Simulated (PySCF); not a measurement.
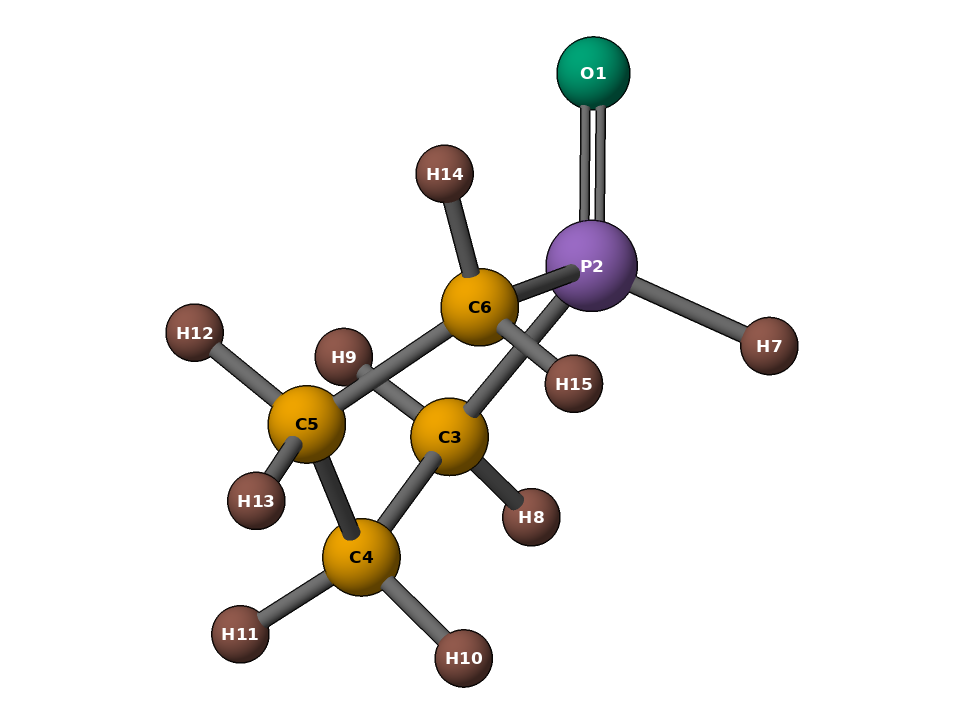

The questions are on isotropic NMR shieldings of the C atoms. Computed geometry: GFN2-xTB optimisation. No frequency run is at hand to confirm it as a minimum. Level of theory: GIAO PBE0/pcSseg-1 NMR shielding, non-relativistic, gas phase (PySCF 2.14.0).

Q: Which C atom is the most shielded (lowest chemical shift)?

A: C4 (159.6 ppm).

Q: Which C atom is the least shielded (highest chemical shift)?

A: C3 (154.4 ppm).

Q: How wide is the range of C shifts?

A: 5.2 ppm.

List the isotropic NMR shieldings of the C atoms.

```json
{"atom": "C3", "σ (ppm)": "154.4"}
{"atom": "C4", "σ (ppm)": "159.6"}
{"atom": "C5", "σ (ppm)": "158.3"}
{"atom": "C6", "σ (ppm)": "156.6"}
```

The geometry is semi-empirical. Around P such bond lengths and angles can be off by a tenth of an ångström or more and by several degrees, and values that hang on the shape move with them.

The PBE0/pcSseg-1 NMR shielding run behind this (15 atoms in its input) took 47 s of wall time on one thread (processor not recorded).
